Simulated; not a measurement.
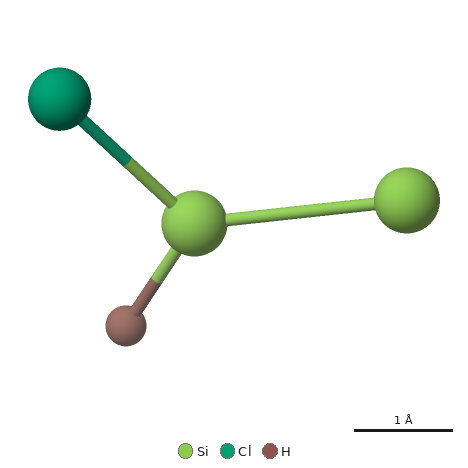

Computed geometry: PBE0-D4/def2-TZVP optimisation. No frequency run is at hand to confirm it as a minimum.

Question: Count the atoms of each element.

Answer: ClHSi2, 4 atoms: 1 chlorine, 1 hydrogen and 2 silicon.

Question: Give the symmetry (Schoenflies symbol).

Answer: Cs.

More results for the same structure follow; atom numbers are the same in all pictures, views and colours differ.

Geometry

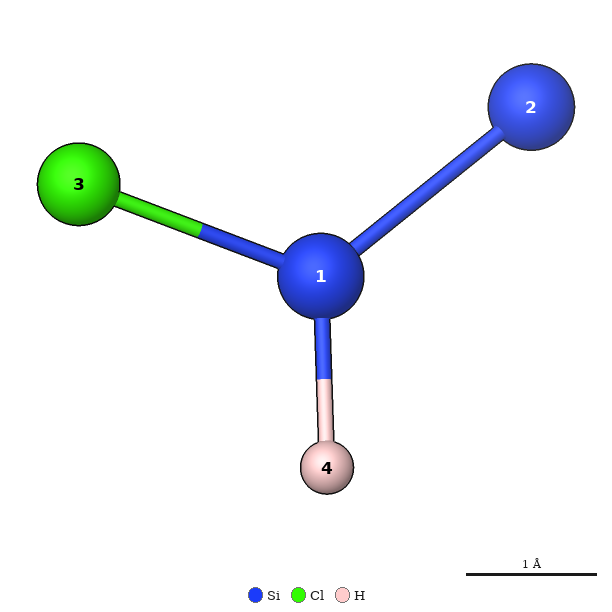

No frequency run is at hand to confirm it as a minimum.

Give the bond lengths.

| bond | length (Å) |
| --- | --- |
| Si1–Si2 | 2.206 |
| Si1–Cl3 | 2.053 |
| Si1–H4 | 1.487 |

Electronic properties

No frequency run is at hand to confirm it as a minimum. Properties computed with RKS PBE0-D4/def2-TZVPP.

Question: Estimate the HOMO energy (Kohn–Sham orbital).

Answer: −5.89 eV.

Question: What is the HOMO–LUMO gap?

Answer: 2.09 eV.

Dipole moment

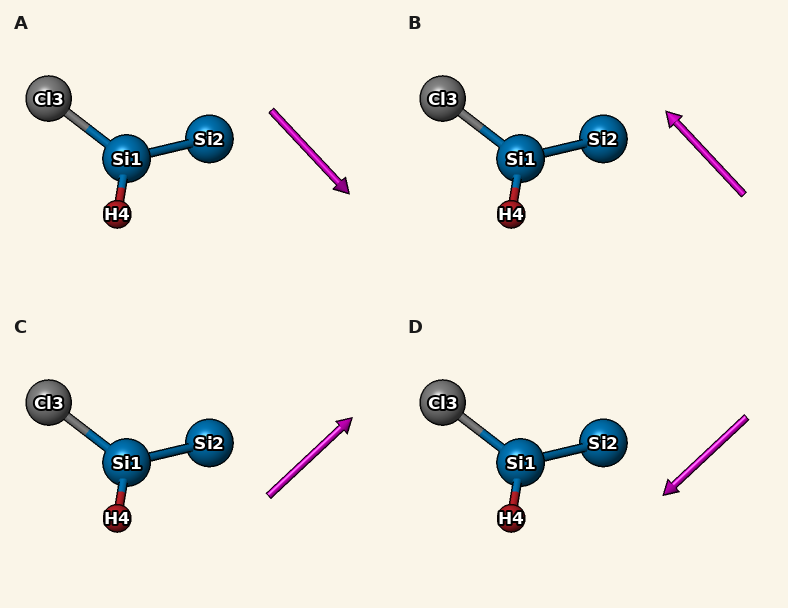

The same molecule four times, each with an arrow. No frequency run is at hand to confirm it as a minimum. Method: RKS PBE0-D4/def2-TZVP.

Question: Which arrow points along the dipole moment, from the negative to the positive end?

Answer: A. The dipole moment is 0.85 D; it points from the side of Cl3 to the side of Si2, H4 (the outermost atoms at the two ends).

Charges

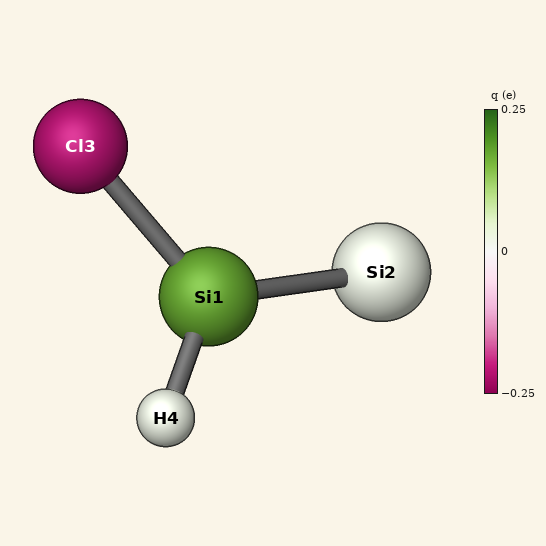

Atoms are coloured by their Mulliken charges. No frequency run is at hand to confirm it as a minimum. Level of theory: RKS PBE0-D4/def2-TZVP.

List the Mulliken charges.

```csv
atom,value (e)
Si1,0.17
Si2,0.02
Cl3,−0.21
H4,0.02
```

Mulliken values depend strongly on the basis set and can even reverse the polarity of a bond.

Wall times with 4 atoms in the input: PBE0-D4/def2-TZVPP, 2 s; PBE0-D4/def2-TZVP, 9.5 s. They ran on 2 threads of Arm Neoverse V2. Launch command: `dft run in.yaml --threads 2 --pin off --events-out ev --progress --plain --max-ram 4352MiB`. Each time covers all that its run computed. The hosts were shared, and the program was a development build.
